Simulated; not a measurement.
# Ta2As3: a trial structure relaxed, part 2 of 3

Aim: relax Ta2As3 from this start, Mg3P2 type (Pn-3m, No. 224), and see where it ends.

DFT PBE, scalar-relativistic, plane waves, PAW. The steps go on from the part before.

## (3) Rough relaxation on the coarse mesh

Input file input.yaml:

```yaml
crystal:
  lattice:
    - [6.0341999038, 0.0, 0.0]
    - [0.0, 6.0341999038, 0.0]
    - [0.0, 0.0, 6.0341999038]
  atoms:
    - { symbol: Ta, position: [0.25, 0.25, 0.25] }
    - { symbol: Ta, position: [0.25, 0.75, 0.75] }
    - { symbol: Ta, position: [0.75, 0.75, 0.25] }
    - { symbol: Ta, position: [0.75, 0.25, 0.75] }
    - { symbol: As, position: [0.0, 0.5, 0.5] }
    - { symbol: As, position: [0.0, 0.5, 0.0] }
    - { symbol: As, position: [0.5, 0.0, 0.5] }
    - { symbol: As, position: [0.0, 0.0, 0.5] }
    - { symbol: As, position: [0.5, 0.0, 0.0] }
    - { symbol: As, position: [0.5, 0.5, 0.0] }
basis:
  ecutwfc: 420
kpoints:
  mp_grid: { grid: [4, 4, 4] }
hamiltonian:
  xc: pbe
scf:
  occupations: { method: gaussian, width: 0.1 }
  lower_state_search: "off"
output:
  forces: true
  stress: true
  eigenvalues: true
relax:
  adjacent_minimum: "off"
  f_tol: 0.04
  max_steps: 70
  cell: { stress_tol: 0.4 }
```

On the command line:

```
> dft run input.yaml --threads 1 --pin off --max-ram 2560MiB --backend cpu --events-out ev --progress --plain --runs-dir out
```

Standard output:

```text
Warning: RAYON_NUM_THREADS=1 ignored (pool sized by the plan → 1); use --threads N
Engine: dft, x86_64-unknown-linux-gnu
Pseudopotentials: kind: paw
Pseudopotential: Ta, paw, valence charge 13, recommended cutoff 420 eV (normal), Ta.paw
Pseudopotential: As, paw, valence charge 15, recommended cutoff 420 eV (normal), As.paw
Functional definition: PBE
  parameter kappa = 0.804
  parameter beta = 0.06672455060314922
  exchange = pbe_x(kappa = kappa, mu = beta*pi^2/3)
  correlation = pbe_c(beta = beta)
Crystal: 10 atoms, lattice volume = 219.715 Å³
Basis set: ecut = 420 eV, 4337 PW (Γ), exchange–correlation on 90×90×90 points (8 copies of the dense FFT grid, shifted against one another)
Bands: 86, of which v1, the nominal top of the filled ones, is band 71 counted from 1 (70 counted from 0)
Symmetry: 48 space group operations
Space group: Pn-3m (ITA 224), of the structure as read, at distance tolerance 6.0e-5 Å
k-points: 10 of 64
Non-local potential: Ta, projectors of the file, l = 0: 3, l = 1: 2, l = 2: 2, l = 3: 1
Non-local potential: As, projectors of the file, l = 0: 2, l = 1: 2, l = 2: 3, l = 3: 1
PAW form: soft (Blöchl's): semilocal exchange-correlation on the pseudo side does not see the compensation charge
PAW one-centre angular grid: Ta, 590 points (default); XC on 64 Gauss nodes
PAW one-centre angular grid: As, 590 points (default); XC on 64 Gauss nodes
Initial density: superposition of atomic densities (neutral atoms: chi_scale 0, normalization atom), corrected by the library's trained network
Initial wavefunctions: pseudopotential atomic-orbital guess
Functional: x = pbe(κ = 0.804, μ = 0.2195149727645171), c = pbe(β = 0.06672455060314922)
SCF iter   1: F=—  HF=-68861.278835 eV  |F-HF|=—  |Δ(HF+E_count)|=         —  Δρ=8.09e-3  dr2=1.03e-1  ethr=1.77e-3  ⟨swp⟩=6.5  Hψ=3074  notcnv=0
preconditioner: auto → LDOS  [metal: Δε(μ)=0.077 eV  Ē_g=6.626 eV  σ=0.100 eV  W_gap=0.40  n_scr=56 (ndim 8)  ℏωp=17.7 eV  f_vac=0.029  D(μ)=11.37/eV (n_scr^D=92)  β→1.0]
SCF iter   2: F=—  HF=-68861.271383 eV  |F-HF|=—  |Δ(HF+E_count)|=   7.45e-3  Δρ=2.73e-3  dr2=1.41e-2  ethr=7.25e-5  ⟨swp⟩=2.1  Hψ=1313  notcnv=0  defer=12
SCF iter   3: F=—  HF=-68861.268777 eV  |F-HF|=—  |Δ(HF+E_count)|=   2.61e-3  Δρ=4.84e-4  dr2=4.62e-4  ethr=9.96e-6  ⟨swp⟩=2.0  Hψ=1544  notcnv=0  defer=12
SCF iter   4: F=—  HF=-68861.268900 eV  |F-HF|=—  |Δ(HF+E_count)|=   1.23e-4  Δρ=8.10e-5  dr2=1.22e-5  ethr=3.25e-7  ⟨swp⟩=3.0  Hψ=1675  notcnv=0  defer=12
SCF iter   5: F=—  HF=-68861.268832 eV  |F-HF|=—  |Δ(HF+E_count)|=   6.85e-5  Δρ=3.50e-5  dr2=3.98e-6  ethr=8.61e-9  ⟨swp⟩=2.0  Hψ=1500  notcnv=0  defer=12
SCF iter   6: F=—  HF=-68861.268830 eV  |F-HF|=—  |Δ(HF+E_count)|=   1.25e-6  Δρ=9.20e-6  dr2=1.45e-7  ethr=2.80e-9  ⟨swp⟩=2.0  Hψ=1500  notcnv=0  defer=12
SCF iter   7: F=-68861.268831 eV  HF=-68861.268831 eV  |F-HF|=4.95e-10  |Δ(HF+E_count)|=   1.81e-7  Δρ=1.75e-6  dr2=7.19e-9  ethr=7.04e-11  ⟨swp⟩=9.4  Hψ=3005  notcnv=0
SCF 1 converged in 7 iterations: F = -68861.268831 eV  dr2 = 7.19e-9
relax step   1: F+E_penalty+E_count = -68861.26883066 eV  Δ(F+E_penalty+E_count) = +0.000e0 eV  max|allowed force component| = 1.576e-18 eV/Å  Δτ_max = 0.0000 Å  P = +4.613 GPa  Ω = 219.715 Å³  (7 SCF iters, dr2 threshold 1.00e-7 eV, accepted)
Crystal: 10 atoms, lattice volume = 237.835 Å³
Basis set: ecut = 420 eV, 4697 PW (Γ), exchange–correlation on 90×90×90 points (8 copies of the dense FFT grid, shifted against one another)
Initial density: handed on by an earlier stage of this run
Initial wavefunctions: those handed on with the density
iter 1 solved again at ethr=1.76e-4 eV; its pass at ethr=3.10e-3 eV (dr2=2.50e-1 eV) is discarded
SCF iter   1: F=—  HF=-68861.355232 eV  |F-HF|=—  |Δ(HF+E_count)|=         —  Δρ=7.03e-3  dr2=2.43e-1  ethr=1.76e-4  ⟨swp⟩=1.0  Hψ=3873  notcnv=0
preconditioner: auto → LDOS  [metal: Δε(μ)=0.028 eV  Ē_g=6.301 eV  σ=0.100 eV  W_gap=0.16  n_scr=80 (ndim 8)  ℏωp=17.0 eV  f_vac=0.040  D(μ)=12.71/eV (n_scr^D=122)  β→1.0]
SCF iter   2: F=—  HF=-68861.307937 eV  |F-HF|=—  |Δ(HF+E_count)|=   4.73e-2  Δρ=3.17e-3  dr2=2.22e-2  ethr=1.71e-4  ⟨swp⟩=2.2  Hψ=1308  notcnv=0  defer=2
SCF iter   3: F=—  HF=-68861.305832 eV  |F-HF|=—  |Δ(HF+E_count)|=   2.11e-3  Δρ=1.07e-3  dr2=5.54e-3  ethr=1.56e-5  ⟨swp⟩=2.0  Hψ=1538  notcnv=0  defer=2
SCF iter   4: F=—  HF=-68861.304927 eV  |F-HF|=—  |Δ(HF+E_count)|=   9.05e-4  Δρ=3.63e-4  dr2=6.72e-4  ethr=3.90e-6  ⟨swp⟩=2.0  Hψ=1533  notcnv=0  defer=2
SCF iter   5: F=—  HF=-68861.304526 eV  |F-HF|=—  |Δ(HF+E_count)|=   4.01e-4  Δρ=1.12e-4  dr2=4.64e-5  ethr=4.73e-7  ⟨swp⟩=2.0  Hψ=1535  notcnv=0  defer=2
SCF iter   6: F=—  HF=-68861.304530 eV  |F-HF|=—  |Δ(HF+E_count)|=   4.50e-6  Δρ=2.53e-5  dr2=1.42e-6  ethr=3.27e-8  ⟨swp⟩=2.0  Hψ=1059  notcnv=0  defer=2
SCF iter   7: F=-68861.304533 eV  HF=-68861.304533 eV  |F-HF|=6.69e-8  |Δ(HF+E_count)|=   2.62e-6  Δρ=4.69e-6  dr2=5.66e-8  ethr=7.04e-10  ⟨swp⟩=6.5  Hψ=3724  notcnv=0
SCF 2 converged in 7 iterations: F = -68861.304533 eV  dr2 = 5.66e-8
relax step   2: F+E_penalty+E_count = -68861.30453291 eV  Δ(F+E_penalty+E_count) = -3.570e-2 eV  max|allowed force component| = 2.053e-18 eV/Å  Δτ_max = 0.0000 Å  P = -3.361 GPa  Ω = 237.835 Å³  energy of the carried Pulay correction = -3.622e-3 eV  (7 SCF iters, dr2 threshold 1.00e-6 eV, accepted)
Crystal: 10 atoms, lattice volume = 229.846 Å³
Basis set: ecut = 420 eV, 4457 PW (Γ), exchange–correlation on 90×90×90 points (8 copies of the dense FFT grid, shifted against one another)
iter 1 solved again at ethr=2.71e-5 eV; its pass at ethr=3.10e-3 eV (dr2=3.85e-2 eV) is discarded
SCF iter   1: F=—  HF=-68861.406734 eV  |F-HF|=—  |Δ(HF+E_count)|=         —  Δρ=2.89e-3  dr2=3.81e-2  ethr=2.71e-5  ⟨swp⟩=1.0  Hψ=4218  notcnv=0
preconditioner: auto → LDOS  [metal: Δε(μ)=0.057 eV  Ē_g=6.395 eV  σ=0.100 eV  W_gap=0.30  n_scr=80 (ndim 8)  ℏωp=17.3 eV  f_vac=0.027  D(μ)=12.51/eV (n_scr^D=122)  β→1.0]
SCF iter   2: F=—  HF=-68861.398922 eV  |F-HF|=—  |Δ(HF+E_count)|=   7.81e-3  Δρ=1.14e-3  dr2=2.52e-3  ethr=2.68e-5  ⟨swp⟩=2.0  Hψ=1061  notcnv=0
SCF iter   3: F=—  HF=-68861.398795 eV  |F-HF|=—  |Δ(HF+E_count)|=   1.26e-4  Δρ=4.00e-4  dr2=7.35e-4  ethr=1.77e-6  ⟨swp⟩=2.8  Hψ=1745  notcnv=0
SCF iter   4: F=—  HF=-68861.398623 eV  |F-HF|=—  |Δ(HF+E_count)|=   1.72e-4  Δρ=1.56e-4  dr2=1.15e-4  ethr=5.18e-7  ⟨swp⟩=2.0  Hψ=1536  notcnv=0
SCF iter   5: F=—  HF=-68861.398566 eV  |F-HF|=—  |Δ(HF+E_count)|=   5.69e-5  Δρ=5.01e-5  dr2=1.08e-5  ethr=8.07e-8  ⟨swp⟩=2.0  Hψ=1539  notcnv=0
SCF iter   6: F=-68861.398565 eV  HF=-68861.398565 eV  |F-HF|=1.16e-7  |Δ(HF+E_count)|=   1.24e-6  Δρ=9.12e-6  dr2=2.38e-7  ethr=7.04e-10  ⟨swp⟩=4.3  Hψ=3843  notcnv=0
SCF 3 converged in 6 iterations: F = -68861.398565 eV  dr2 = 2.38e-7
relax step   3: F+E_penalty+E_count = -68861.39856510 eV  Δ(F+E_penalty+E_count) = -9.403e-2 eV  max|allowed force component| = 3.701e-18 eV/Å  Δτ_max = 0.0000 Å  P = -0.253 GPa  Ω = 229.846 Å³  energy of the carried Pulay correction = -2.061e-3 eV  (6 SCF iters, dr2 threshold 1.00e-6 eV, accepted)
Initial wavefunctions: pseudopotential atomic-orbital guess (no wavefunctions were taken with the density)
iter 1 solved again at ethr=7.42e-8 eV; its pass at ethr=3.10e-3 eV (dr2=1.05e-4 eV) is discarded
SCF iter   1: F=—  HF=-68861.399266 eV  |F-HF|=—  |Δ(HF+E_count)|=         —  Δρ=2.24e-4  dr2=3.89e-6  ethr=7.42e-8  ⟨swp⟩=3.0  Hψ=5513  notcnv=0
preconditioner: auto → LDOS  [metal: Δε(μ)=0.052 eV  Ē_g=6.417 eV  σ=0.100 eV  W_gap=0.28  n_scr=80 (ndim 8)  ℏωp=17.3 eV  f_vac=0.029  D(μ)=12.39/eV (n_scr^D=122)  β→1.0]
SCF iter   2: F=—  HF=-68861.400952 eV  |F-HF|=—  |Δ(HF+E_count)|=   1.69e-3  Δρ=9.15e-6  dr2=1.39e-7  ethr=2.74e-9  ⟨swp⟩=2.6  Hψ=1589  notcnv=0
SCF iter   3: F=—  HF=-68861.400951 eV  |F-HF|=—  |Δ(HF+E_count)|=   8.07e-7  Δρ=6.84e-6  dr2=1.12e-7  ethr=4.51e-12  ⟨swp⟩=8.7  Hψ=4024  notcnv=0
SCF iter   4: F=—  HF=-68861.400952 eV  |F-HF|=—  |Δ(HF+E_count)|=   5.74e-7  Δρ=1.79e-6  dr2=6.75e-9  ethr=7.86e-11  ⟨swp⟩=2.0  Hψ=1533  notcnv=0
SCF iter   5: F=-68861.400952 eV  HF=-68861.400952 eV  |F-HF|=1.14e-9  |Δ(HF+E_count)|=   4.14e-8  Δρ=3.93e-7  dr2=4.81e-10  ethr=4.51e-12  ⟨swp⟩=4.0  Hψ=2976  notcnv=0
SCF 4 converged in 5 iterations: F = -68861.400952 eV  dr2 = 4.81e-10
relax step   4: F+E_penalty+E_count = -68861.40095163 eV  Δ(F+E_penalty+E_count) = -2.387e-3 eV  max|allowed force component| = 3.484e-18 eV/Å  Δτ_max = 0.0000 Å  P = -0.243 GPa  Ω = 229.846 Å³  stress off target by 2.43e-1 GPa  SCF on the basis re-selected at this cell (its energy is not comparable with the rows above)  (5 SCF iters)
basis re-selected at this cell: Δ(F+E_penalty+E_count) = -2.387e-3 eV, ΔP = +0.010 GPa vs the last step (what re-selecting the basis moved, of the pressure what is left beyond the Pulay correction that the steps carried, after the strain that the cell walked since its last selection, with what the two solves' SCF thresholds leave and, on support functions, any second-order correction that the steps lacked; it is no measure of the basis error at this ecutwfc). This SCF's stress stands 2.43e-1 GPa from its target on what of the cell is left free (relax.cell.stress_tol is 4.00e-1 GPa) and its largest allowed force component is 3.48e-18 eV/Å (relax.f_tol is 4.00e-2 eV/Å): within both
SCF converged after 5 iterations
Free energy (F): -68861.400952 eV
Harris-Foulkes:  -68861.400952 eV  (|F-HF|=1.14e-9)
Internal energy: -68861.339036 eV  (E = F + TS)
E sigma→0 (E₀):  -68861.369994 eV
Entropy (-TS):   -0.061916 eV (-6.192 meV/atom)
Fermi energy:    11.610274 eV
--- Per-component energies (eV) ---
  E_band       = -2119.957571
  E_kinetic    = 2078.573570
  E_local      = -14625.086092  (includes V_loc(G=0)·N_el)
  E_nonlocal   = -3964.542077
  E_hartree    = 7369.043110
  E_xc         = -1344.584248
  E_vxc        = -1285.881151  (∫ρ·V_xc dr)
  E_paw        = -44598.545354  (= ΣΔE_a)
  E_vpaw       = 938.890061  (= ΣTr[D̂ρ^β])
  E_aug_tail   = 0.000601  (compensation charges beyond the density's cutoff)
  E_ewald      = -13776.198547
  E_smearing   = -0.061916  (= −TS)
  E_closure    = 0.000000  (closes the sum)
  Σ components = -68861.400952   (vs F -68861.400952, Δ=0.00e0)
--- Forces (eV/Å), atoms counted from 1 ---
  atom   1  Ta    -0.00000000     0.00000000     0.00000000
  atom   2  Ta     0.00000000    -0.00000000    -0.00000000
  atom   3  Ta     0.00000000     0.00000000    -0.00000000
  atom   4  Ta    -0.00000000     0.00000000     0.00000000
  atom   5  As    -0.00000000     0.00000000    -0.00000000
  atom   6  As    -0.00000000    -0.00000000     0.00000000
  atom   7  As     0.00000000     0.00000000    -0.00000000
  atom   8  As     0.00000000     0.00000000     0.00000000
  atom   9  As     0.00000000    -0.00000000     0.00000000
  atom  10  As    -0.00000000    -0.00000000    -0.00000000
  max |Σ_I F_I| component: 2.17e-19 eV/Å
--- Stress (GPa, compression-positive) ---
       -0.243113       0.000000       0.000000
        0.000000      -0.243113       0.000000
        0.000000       0.000000      -0.243113
  P = ⅓ Tr σ = -0.2431 GPa (-2.431 kbar)
--- Band table (eV; the first three rows and the last of 10) ---
  k-point 0: bands = ["-57.0999", "-57.0994", "-57.0994", "-57.0994", "-24.0156", "-24.0156", "-24.0156", "-23.9541", "-23.9541", "-23.9541", "-23.9413", "-23.9373", "-23.9373", "-23.9373", "-23.9329", "-23.9329", "-23.9314", "-23.9314", "-23.9314", "-23.9227", "-23.9227", "-23.8981", "-23.8898", "-23.8861", "-23.8861", "-23.8861", "-23.8859", "-23.8859", "-23.8859", "-23.8669", "-23.8606", "-23.8606", "-23.8548", "-23.8548", "-23.7034", "-23.6849", "-23.6849", "-23.6849", "-23.5522", "-23.5522", "-23.4727", "-23.4727", "-23.4727", "-23.4371", "-23.4371", "-23.4371", "-1.6218", "0.2869", "0.2869", "1.1930", "1.1930", "2.5882", "5.1574", "5.1574", "5.1574", "7.5427", "7.5427", "7.5427", "7.7271", "7.7271", "7.7271", "9.7001", "9.7001", "9.7001", "9.7003", "10.2884", "10.2884", "10.2884", "10.9519", "10.9519", "10.9519", "11.4377", "11.4377", "12.3267", "12.3267", "12.3267", "12.5208", "12.5208", "12.5208", "13.2217", "14.1396", "14.1396", "14.1396", "14.9384", "14.9384", "16.7868"]
  k-point 1: bands = ["-57.0999", "-57.0995", "-57.0994", "-57.0994", "-24.0099", "-24.0099", "-24.0058", "-23.9662", "-23.9662", "-23.9489", "-23.9477", "-23.9395", "-23.9385", "-23.9385", "-23.9349", "-23.9333", "-23.9286", "-23.9232", "-23.9202", "-23.9199", "-23.9199", "-23.9055", "-23.9000", "-23.8938", "-23.8915", "-23.8915", "-23.8860", "-23.8860", "-23.8743", "-23.8666", "-23.8615", "-23.8600", "-23.8568", "-23.8560", "-23.7003", "-23.6875", "-23.6833", "-23.6833", "-23.5390", "-23.5328", "-23.4832", "-23.4691", "-23.4691", "-23.4520", "-23.4409", "-23.4409", "-1.4060", "-0.0768", "0.3917", "1.0230", "1.3109", "2.1675", "5.3800", "5.3800", "6.1570", "7.0363", "7.0363", "7.8494", "7.8494", "7.9685", "7.9941", "8.8364", "9.0436", "9.0436", "9.9574", "10.2501", "10.7737", "10.7737", "10.9620", "11.1924", "11.5494", "11.5665", "11.5665", "11.9180", "12.1736", "12.4321", "12.4321", "12.7626", "12.7626", "12.9642", "13.9634", "13.9634", "14.1807", "14.9473", "15.3838", "15.8966"]
  k-point 2: bands = ["-57.0997", "-57.0997", "-57.0994", "-57.0994", "-24.0009", "-24.0009", "-23.9797", "-23.9797", "-23.9788", "-23.9788", "-23.9392", "-23.9392", "-23.9374", "-23.9374", "-23.9303", "-23.9303", "-23.9271", "-23.9271", "-23.9190", "-23.9190", "-23.9043", "-23.9043", "-23.9042", "-23.9042", "-23.9020", "-23.9020", "-23.8860", "-23.8860", "-23.8666", "-23.8666", "-23.8615", "-23.8615", "-23.8584", "-23.8584", "-23.6937", "-23.6937", "-23.6818", "-23.6818", "-23.5097", "-23.5097", "-23.4902", "-23.4902", "-23.4639", "-23.4639", "-23.4462", "-23.4462", "-0.8136", "-0.8136", "0.6764", "0.6764", "1.6472", "1.6472", "5.8003", "5.8003", "6.4076", "6.4076", "7.8143", "7.8143", "7.9903", "7.9903", "8.5976", "8.5976", "8.8665", "8.8665", "9.0290", "9.0290", "11.1691", "11.1691", "11.2769", "11.2769", "11.8416", "11.8416", "11.9376", "11.9376", "11.9884", "11.9884", "12.6733", "12.6733", "12.9916", "12.9916", "13.5592", "13.5592", "15.2100", "15.2100", "15.2253", "15.2253"]
  k-point 9: bands = ["-57.0996", "-57.0996", "-57.0996", "-57.0995", "-24.0137", "-24.0137", "-23.9832", "-23.9832", "-23.9832", "-23.9465", "-23.9465", "-23.9465", "-23.9424", "-23.9309", "-23.9304", "-23.9304", "-23.9202", "-23.9202", "-23.9202", "-23.9172", "-23.9172", "-23.9172", "-23.8865", "-23.8865", "-23.8865", "-23.8862", "-23.8862", "-23.8862", "-23.8632", "-23.8632", "-23.8632", "-23.8600", "-23.8600", "-23.8600", "-23.7265", "-23.6873", "-23.6873", "-23.6873", "-23.5351", "-23.5351", "-23.5351", "-23.4500", "-23.4500", "-23.4394", "-23.4394", "-23.4394", "-0.1071", "-0.1071", "-0.1071", "0.7068", "0.7068", "0.7068", "6.2760", "7.4363", "7.4363", "7.4363", "7.5832", "7.8554", "7.8554", "8.2052", "8.2052", "8.2052", "9.9823", "9.9823", "9.9823", "10.2041", "10.2041", "10.2041", "10.5201", "10.5201", "11.1394", "11.3064", "11.3064", "11.3064", "11.7410", "11.7410", "11.8438", "11.8438", "11.8438", "12.5257", "12.5257", "12.5257", "15.0693", "15.0693", "15.0693", "15.8082"]
--- Relaxed structure (3 steps of the walk, 3 accepted, 1 SCFs on fresh bases) ---
  F+E_penalty+E_count = -68861.40095163 eV   max|allowed force component| = 3.484e-18 eV/Å   (the final SCF, on the basis selected at the relaxed cell)
  cell:  # Å, volume = 229.8458 Å³
    - [6.125555733987787, -3.4666738998970245e-33, -2.69630192214213e-33]
    - [-2.182720603638867e-33, 6.125555733987787, 0.0]
    - [-2.6963019221421305e-33, 0.0, 6.125555733987787]
  atoms:
    - { symbol: Ta, position: [0.25, 0.25, 0.25] }
    - { symbol: Ta, position: [0.25, 0.75, 0.75] }
    - { symbol: Ta, position: [0.75, 0.75, 0.25] }
    - { symbol: Ta, position: [0.75, 0.25, 0.75] }
    - { symbol: As, position: [1.091275606428933e-33, 0.5, 0.5] }
    - { symbol: As, position: [5.4719209006993754e-34, 0.5, 5.862229628829486e-34] }
    - { symbol: As, position: [0.5, 1.8628585106012823e-35, 0.5] }
    - { symbol: As, position: [3.684906601628431e-34, -6.463069680366642e-34, 0.5] }
    - { symbol: As, position: [0.5, 4.2566265019149196e-35, -5.521467040973144e-34] }
    - { symbol: As, position: [0.5, 0.5, -1.0531001238543536e-34] }
```

Run time: 36 s. Hardware: 1 thread of Intel Xeon 6975P-C (Granite Rapids), shared host; peak memory 0.64 GiB.

The steps of the relaxation:

```
step  energy from step 1 (eV/cell)  largest force component (eV/Å)  pressure (GPa)  volume (Å³)
   1                        0.0000                          0.0000            4.61       219.71
   2                       -0.0357                          0.0000           -3.36       237.83
   3                       -0.1297                          0.0000           -0.25       229.85
   4                       -0.1321                          0.0000           -0.24       229.85
```

Step 1 is the start. Step 4 repeats the geometry before it on a plane-wave basis chosen anew for that cell, so its energy need not be comparable with the rows above.

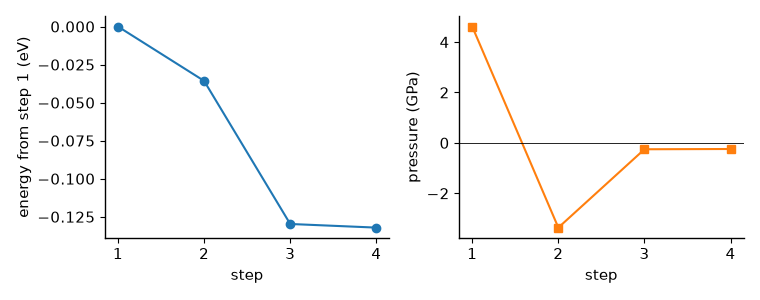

Energy and pressure along the relaxation.

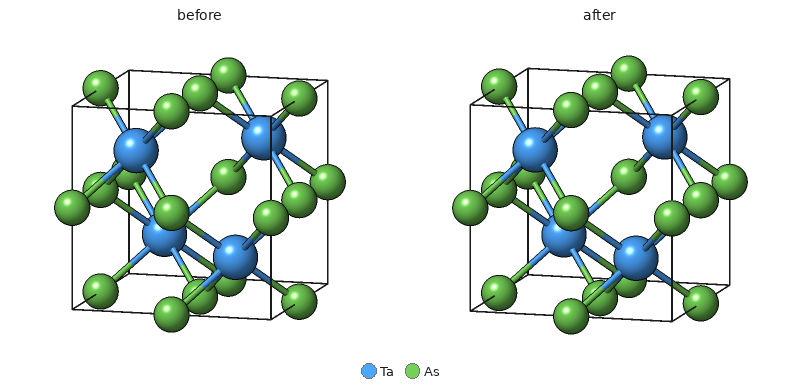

Before and after, at one scale.

|  | before | after | change |
| --- | --- | --- | --- |
| a (Å) | 6.034 | 6.126 | +1.5 % |
| b (Å) | 6.034 | 6.126 | +1.5 % |
| c (Å) | 6.034 | 6.126 | +1.5 % |
| volume (Å³/atom) | 21.97 | 22.98 | +4.6 % |
| shortest distance (Å) | 2.613 | 2.652 | +1.5 % |
| space group (0.01 Å) | Pn-3m | Pn-3m | same |

Forces and stress were held to the start's 48 operations: a distortion of lower symmetry was not tested.

(Part 2 of 3 ends here.)
